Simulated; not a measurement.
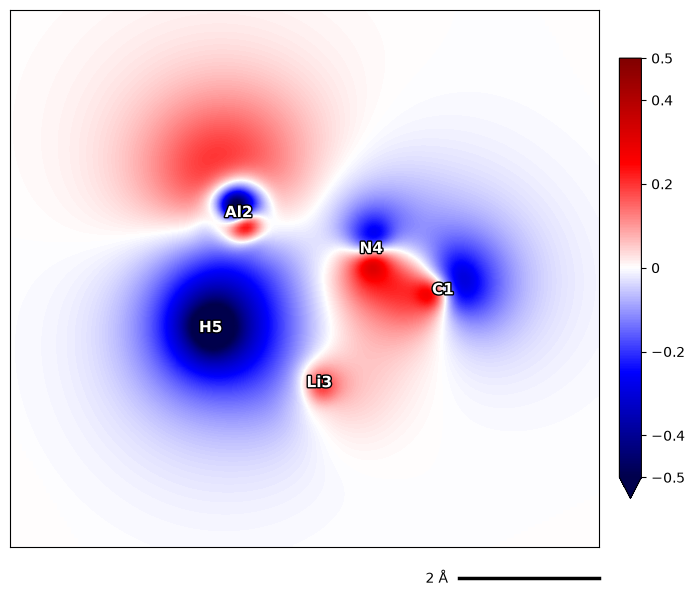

Figure 1: CH$_{3}$AlLiN. The HOMO−1 on the plane of atoms N4, Li3 and H5 (values in Å⁻³ᐟ²; the overall sign is arbitrary).

Geometry: PBE0-D3(BJ)/def2-SVP.

Computed with isolated molecule in a Gaussian basis; Kohn-Sham density functional theory, functional PBE0.

```xyz
7

C    -1.3998    2.2945    0.5195
Al    0.8105    0.3847   -0.5592
Li   -1.7809    0.1611    0.1127
N    -0.4513    1.7261    0.1171
H    -0.4330   -0.7566   -0.4858
H     1.9033    0.0990    0.5597
H     1.1672    0.7318   -2.0691
```

Q: What is the character of this orbital?

A: By Hirshfeld shares it lies mainly on Al2 (about 30 %), H5 (about 30 %), H6 (about 15 %), H7 (about 15 %) and C1 (about 5 %). Its energy is −8.44 eV.

Cost: the run behind this (7 atoms in its input) took 2.3 s of wall time on 2 threads of Arm Neoverse V2. The host was shared, so the time is rough. The program was a development build.
